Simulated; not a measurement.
**Single-point calculation of Pt2Br**

- system: Pt2Br (P1, 6 atoms in the cell)
- method: DFT, r2SCAN, plane waves, PAW, no spin polarisation

The structure is a generated one, with these elements put on the sites of a known structure type; it need not be a known phase. Figures and captions count atoms from 1; the log counts them from 0 in places.

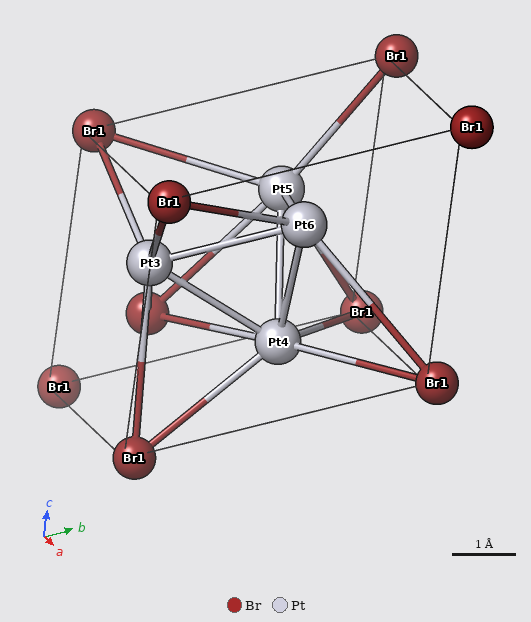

*The input geometry (ball-and-stick view of the cell of the calculation, set on other vectors, seen slightly off an axis; atoms are numbered from 1 in the order of the input).*

The input
```yaml
crystal:
  lattice:
    - [-0.05003009, 3.88230163, 3.86759099]
    - [3.75353164, 0.17160778, 3.64595412]
    - [3.88984917, 3.7969823, 0.03529026]
  atoms:
    - { symbol: Br, position: [0.980452, 0.005681, 0.969639] }
    - { symbol: Br, position: [0.282458, 0.252049, 0.228467] }
    - { symbol: Pt, position: [0.632872, 0.62904, 0.635549] }
    - { symbol: Pt, position: [0.172876, 0.639994, 0.598489] }
    - { symbol: Pt, position: [0.608866, 0.608742, 0.11069] }
    - { symbol: Pt, position: [0.631635, 0.122226, 0.632332] }
kpoints:
  mp_grid: { grid: [4, 4, 4], shift: [0.0, 0.0, 0.5] }
magnetization:
  spin_polarized: false
scf:
  occupations: { method: cold, width: 0.1234 }
  initial_density: { chi_scale: 0.1 }
hamiltonian:
  pseudopotentials: { kind: paw }
  xc: r2scan
basis:
  ecutwfc: 500
output:
  forces: true
  stress: true
  eigenvalues: true
```

Command:
```bash
dft run input.yaml --threads 1 --pin off --max-ram 2560MiB --backend cpu --events-out ev --progress --plain --runs-dir out
```

The program's output
```
Engine: dft, aarch64-unknown-linux-gnu
Pseudopotentials: kind: paw
Pseudopotential: Br, paw, valence charge 7, recommended cutoff 500 eV (meta_gga), Br.paw
Pseudopotential: Pt, paw, valence charge 18, recommended cutoff 500 eV (meta_gga), Pt.paw
Functional definition: r2SCAN
  parameter k0 = 0.174
  parameter k1 = 0.065
  parameter a1 = 4.9479
  exchange = r2scan_x(k0 = k0, k1 = k1, a1 = a1)
  correlation = r2scan_c
Crystal: 6 atoms, lattice volume = 107.777 Å³
Basis set: ecut = 500 eV, 2733 PW (Γ), exchange–correlation on 160×160×160 points (64 copies of the dense FFT grid, shifted against one another)
Bands: 52, of which v1, the nominal top of the filled ones, is band 43 counted from 1 (42 counted from 0)
Symmetry: 1 space group operations
Space group: P1 (ITA 1), of the structure as read, at distance tolerance 4.8e-5 Å
k-points: 32 of 64 (time reversal used)
Non-local potential: Br, projectors of the file, l = 0: 2, l = 1: 2, l = 2: 2
Non-local potential: Pt, projectors of the file, l = 0: 3, l = 1: 2, l = 2: 2, l = 3: 1
PAW form: soft (Blöchl's): semilocal exchange-correlation on the pseudo side does not see the compensation charge
PAW frozen core: Br, regenerated for the run's functional (the file was generated under x = pbe(κ = 0.804, μ = 0.2195149727645171), c = pbe(β = 0.06672455060314922))
PAW frozen core: Pt, regenerated for the run's functional (the file was generated under x = pbe(κ = 0.804, μ = 0.2195149727645171), c = pbe(β = 0.06672455060314922))
PAW one-centre angular grid: Br, 302 points (default); XC on 160 Gauss nodes
PAW one-centre angular grid: Pt, 590 points (default); XC on 160 Gauss nodes
Initial density: superposition of atomic densities (chi_scale 0.1, normalization cell, long waves kept (reshape's long-wave potential 0.01 eV rms))
Initial wavefunctions: pseudopotential atomic-orbital guess
Functional: x = r2scan, c = r2scan; τ floored in thin density (d = 2e-4 eV/Å³)
SCF iter   1: F=—  HF=-55729.257700 eV  |F-HF|=—  |Δ(HF+E_count)|=         —  Δρ=6.18e-2  dr2=1.17e1  dr2_τ=3.71e-1  ethr=3.10e-3  ⟨swp⟩=6.2  Hψ=6116  notcnv=0  defer=1
preconditioner: auto → Kerker (q_TF=auto, 2.628 Å⁻¹)  [metal: Δε(μ)=0.021 eV  Ē_g=8.576 eV  σ=0.123 eV  W_gap=0.12  n_scr=26 (ndim 8)  ℏωp=26.3 eV  f_vac=0.000  D(μ)=6.50/eV (n_scr^D=60)]
SCF iter   2: F=—  HF=-55727.750364 eV  |F-HF|=—  |Δ(HF+E_count)|=    1.51e0  S|Δr|=    0.00e0  Δρ=3.41e-2  dr2=9.83e-1  dr2_τ=2.44e-1  ethr=3.10e-3  ⟨swp⟩=2.7  Hψ=2801  notcnv=0  defer=59
SCF iter   3: F=—  HF=-55727.771797 eV  |F-HF|=—  |Δ(HF+E_count)|=   2.14e-2  S|Δr|=    0.00e0  Δρ=1.71e-2  dr2=3.21e-1  dr2_τ=2.14e-2  ethr=1.14e-3  ⟨swp⟩=2.0  Hψ=1991  notcnv=0  defer=59
SCF iter   4: F=—  HF=-55727.768624 eV  |F-HF|=—  |Δ(HF+E_count)|=   3.17e-3  S|Δr|=    0.00e0  Δρ=6.93e-3  dr2=1.03e-1  dr2_τ=1.70e-2  ethr=3.73e-4  ⟨swp⟩=2.2  Hψ=2696  notcnv=0  defer=59
SCF iter   5: F=—  HF=-55727.763745 eV  |F-HF|=—  |Δ(HF+E_count)|=   4.88e-3  S|Δr|=    0.00e0  Δρ=3.09e-3  dr2=1.38e-2  dr2_τ=8.95e-4  ethr=1.19e-4  ⟨swp⟩=1.1  Hψ=1676  notcnv=0  defer=59
SCF iter   6: F=—  HF=-55727.765793 eV  |F-HF|=—  |Δ(HF+E_count)|=   2.05e-3  S|Δr|=    0.00e0  Δρ=1.40e-3  dr2=3.00e-3  dr2_τ=4.82e-4  ethr=1.61e-5  ⟨swp⟩=2.1  Hψ=2431  notcnv=0  defer=57
SCF iter   7: F=—  HF=-55727.765766 eV  |F-HF|=—  |Δ(HF+E_count)|=   2.72e-5  S|Δr|=    0.00e0  Δρ=6.37e-4  dr2=5.66e-4  dr2_τ=8.60e-5  ethr=3.48e-6  ⟨swp⟩=2.5  Hψ=2478  notcnv=0  defer=57
SCF iter   8: F=—  HF=-55727.765769 eV  |F-HF|=—  |Δ(HF+E_count)|=   3.18e-6  S|Δr|=    0.00e0  Δρ=2.18e-4  dr2=4.90e-5  dr2_τ=8.74e-6  ethr=6.58e-7  ⟨swp⟩=2.1  Hψ=2517  notcnv=0  defer=57
SCF iter   9: F=—  HF=-55727.765763 eV  |F-HF|=—  |Δ(HF+E_count)|=   6.09e-6  S|Δr|=    0.00e0  Δρ=6.65e-5  dr2=6.99e-6  dr2_τ=1.12e-6  ethr=5.70e-8  ⟨swp⟩=2.0  Hψ=2486  notcnv=0  defer=57
SCF iter  10: F=—  HF=-55727.765764 eV  |F-HF|=—  |Δ(HF+E_count)|=   8.80e-7  S|Δr|=    0.00e0  Δρ=5.05e-5  dr2=4.87e-6  dr2_τ=7.63e-7  ethr=8.13e-9  ⟨swp⟩=2.0  Hψ=2439  notcnv=0  defer=57
SCF iter  11: F=—  HF=-55727.765763 eV  |F-HF|=—  |Δ(HF+E_count)|=   1.46e-7  S|Δr|=    0.00e0  Δρ=2.02e-5  dr2=7.32e-7  dr2_τ=9.96e-9  ethr=5.66e-9  ⟨swp⟩=1.0  Hψ=1607  notcnv=0  defer=57
SCF iter  12: F=-55727.765763 eV  HF=-55727.765763 eV  |F-HF|=2.80e-8  |Δ(HF+E_count)|=   2.39e-8  S|Δr|=    0.00e0  Δρ=5.19e-6  dr2=5.69e-8  dr2_τ=1.05e-9  ethr=1.16e-10  ⟨swp⟩=10.3  Hψ=7583  notcnv=0
SCF 1 converged in 12 iterations: F = -55727.765763 eV  dr2 = 5.69e-8
  greatest PAW one-centre occupation: 1.000 electrons in one spin orbital (limit 2), on the Pt atom at site 5 (counted from 0), in its partial waves of l = 0
```

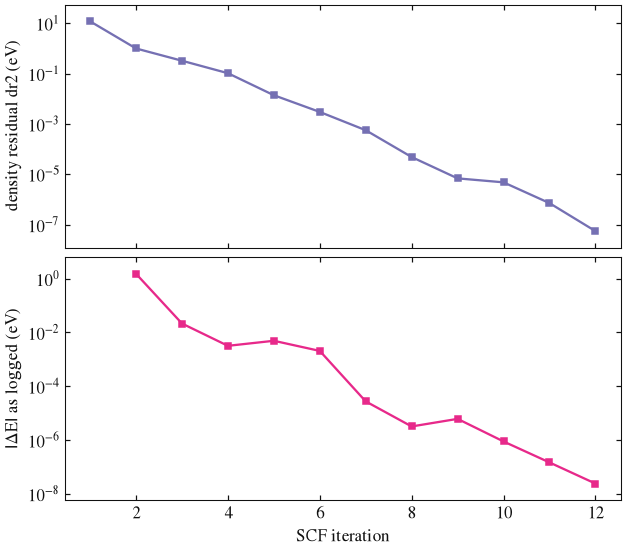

*Convergence of the self-consistent field: density residual dr2 and size of the energy change against the SCF iteration.*

The residual falls at every step.

```
SCF converged after 12 iterations
Stability not checked: this state was not tested for a lower state beside it, because cold or Methfessel-Paxton smearing, or corrected tetrahedra, fill the levels in a way that the test cannot read (fill_not_monotonic; see scf.lower_state_search)
Free energy (F): -55727.765763 eV
Harris-Foulkes:  -55727.765763 eV  (|F-HF|=2.80e-8)
Internal energy: -55727.776066 eV  (E = F + TS)
E sigma→0 (E₀):  -55727.769198 eV
Entropy (-TS):   0.010303 eV (1.717 meV/atom)
Fermi energy:    15.568238 eV
Step filling:    the computed levels leave a gap of 0.0003 eV = 0.0 smearing widths at the electron count; against every level under it full and every level over it empty, smearing changes F+E_penalty+E_count by +1.541 meV and its σ→0 estimate by -1.894 meV
--- Per-component energies (eV) ---
  E_band       = -974.899828
  E_kinetic    = 2829.585167
  E_local      = -9299.124467  (includes V_loc(G=0)·N_el)
  E_nonlocal   = 955.285826
  E_hartree    = 3618.243222
  E_xc         = -1499.635069
  E_vxc        = -1575.199248  (∫ρ·V_xc dr)
  E_paw        = -42464.715964  (= ΣΔE_a)
  E_vpaw       = -1218.870290  (= ΣTr[D̂ρ^β])
  E_aug_tail   = 0.000597  (compensation charges beyond the density's cutoff)
  E_vtau       = 96.936490  (kinetic-family band-sum trace: ∫τ·v_τ [+ j·A + Jᵃ·Aᵃ] dr)
  E_ewald      = -9866.173012
  E_core_change = -1.242365  (= ΣΔE_core)
  E_smearing   = 0.010303  (= −TS)
  E_closure    = 0.000000  (closes the sum)
  Σ components = -55727.765763   (vs F -55727.765763, Δ=0.00e0)
--- Forces (eV/Å), atoms counted from 1 ---
  atom   1  Br    -0.06819192    -0.46788918     0.07773707
  atom   2  Br    -0.05368672     0.03820051    -0.66569722
  atom   3  Pt    -1.61545911    -0.49532147     0.93771171
  atom   4  Pt     1.42448652    -1.02689397    -0.57725285
  atom   5  Pt     0.38637581     1.53943997    -0.24232841
  atom   6  Pt    -0.07355439     0.41239914     0.46978815
  max |Σ_I F_I| component: 6.50e-5 eV/Å
--- Stress (GPa, compression-positive) ---
       14.721543       1.369667      -1.688221
        1.369666      10.083839      -1.720546
       -1.688222      -1.720547       9.771318
  P = ⅓ Tr σ = 11.5256 GPa (115.256 kbar)
--- Band table (eV; the first three rows and the last of 32) ---
  k-point 0: bands = ["-84.4559", "-84.4137", "-84.3936", "-84.2696", "-38.7996", "-38.3559", "-38.2826", "-38.2473", "-38.0354", "-38.0236", "-37.9209", "-37.8713", "-37.8470", "-37.7785", "-37.7591", "-37.6729", "-1.3241", "0.1398", "7.1512", "9.0595", "9.2760", "9.3597", "9.6818", "9.8256", "10.1311", "10.8694", "11.0538", "11.2261", "11.5824", "12.3474", "13.0410", "13.6948", "13.9888", "14.0828", "14.2645", "14.3244", "14.4651", "14.6335", "14.7348", "14.8172", "14.8769", "15.0801", "16.0504", "16.4159", "16.8005", "17.2292", "19.7410", "19.9415", "20.6172", "21.6569", "22.2680", "22.4174"]
  k-point 1: bands = ["-84.4499", "-84.4209", "-84.3914", "-84.2707", "-38.6876", "-38.4594", "-38.2148", "-38.2053", "-38.0521", "-38.0086", "-37.9475", "-37.9122", "-37.8514", "-37.7914", "-37.7712", "-37.7022", "-1.0190", "-0.1736", "7.5516", "9.2272", "9.4714", "9.7476", "10.0338", "10.2065", "10.4399", "10.9242", "11.2506", "11.3620", "11.8081", "12.1177", "12.3204", "13.1582", "13.4171", "13.5384", "13.7113", "14.1232", "14.2423", "14.5079", "14.6991", "14.7659", "14.9383", "15.0510", "15.3608", "15.6067", "16.3439", "16.8047", "19.6786", "20.4116", "21.1596", "21.6219", "22.1879", "24.1603"]
  k-point 2: bands = ["-84.4552", "-84.4136", "-84.3935", "-84.2706", "-38.7660", "-38.3466", "-38.2651", "-38.2412", "-38.0321", "-38.0162", "-37.9299", "-37.9006", "-37.8509", "-37.7952", "-37.7730", "-37.6825", "-1.1870", "-0.0036", "7.4421", "9.1948", "9.4306", "9.6091", "9.7988", "9.9625", "10.2164", "10.7082", "11.0900", "11.2944", "11.7895", "12.0766", "12.9868", "13.3904", "13.7106", "13.8292", "14.0520", "14.2491", "14.3503", "14.5211", "14.6687", "14.8855", "14.9622", "15.2935", "15.6480", "16.0778", "16.2626", "16.5967", "19.7631", "20.3892", "20.5585", "21.6664", "22.1598", "23.2828"]
  k-point 31: bands = ["-84.4507", "-84.4189", "-84.3927", "-84.2706", "-38.6792", "-38.4556", "-38.2089", "-38.1862", "-38.0556", "-38.0194", "-37.9456", "-37.9313", "-37.8387", "-37.8180", "-37.7937", "-37.6732", "-1.0580", "-0.0806", "7.5032", "9.3067", "9.5462", "9.7762", "10.2352", "10.3976", "10.7482", "11.0424", "11.2448", "11.6755", "11.8555", "12.0725", "12.3639", "12.4924", "12.8865", "13.2257", "13.6889", "13.9475", "14.1228", "14.3524", "14.4927", "14.6408", "14.8001", "14.9247", "15.3883", "15.7183", "16.5066", "16.6400", "19.4105", "20.7395", "21.2837", "22.2028", "22.8082", "24.9969"]
```

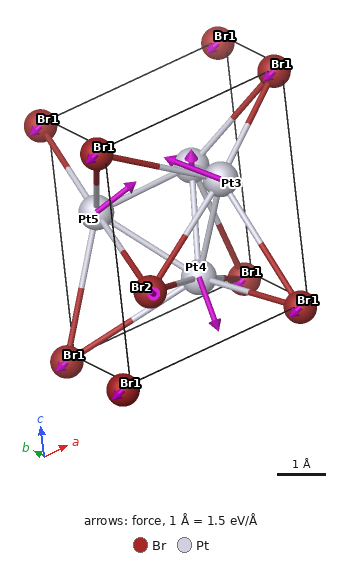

*Forces on the atoms as pink arrows (ball-and-stick view of the cell of the calculation, set on other vectors, seen slightly off an axis; atoms are numbered from 1 in the order of the input).*

The largest act on Pt3 (1.93 eV/Å); Pt4 (1.85 eV/Å); Pt5 (1.61 eV/Å); Br2 (0.67 eV/Å), among others. The geometry is not a stationary point of this energy.

Key numbers

| quantity | value |
| --- | --- |
| outcome | converged |
| space group (tolerance 0.01 Å) | P1 (1) |
| electrons treated | 86 |
| free energy | −55727.7658 eV |
| Fermi energy | 15.568 eV |
| pressure | 11.53 GPa |
| largest force (length of the vector) | 1.932 eV/Å |
| hardware | 1 thread of Arm Neoverse V1, 24 GiB of memory available, shared host |
| wall time | 59 s |
| peak memory | 0.63 GiB |

Remarks

Settings chosen away from the usual ones: scf.initial_density.chi_scale set to 0.1. Spin–orbit coupling is left out, which matters for Pt. The cell is under a pressure of 11.5 GPa at this level, so it is not at its equilibrium volume.
